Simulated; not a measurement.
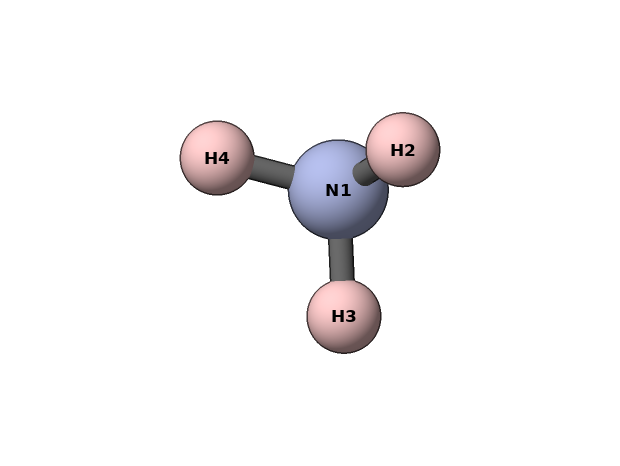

The questions are on Mulliken charges. The geometry was computed by an optimisation with PBE0-D4/def2-TZVP. Method: RKS PBE0-D4/def2-TZVP.

List the Mulliken charges.

```csv
atom,value (e)
N1,−0.70
H2,0.23
H3,0.23
H4,0.23
```

Mulliken values depend strongly on the basis set and can even reverse the polarity of a bond.

Time and hardware: the PBE0-D4/def2-TZVP relaxation behind this (4 atoms in its input) took 1.1 s of wall time on 4 threads of Arm Neoverse V1. The host was shared, so the time is rough. The program was a development build.
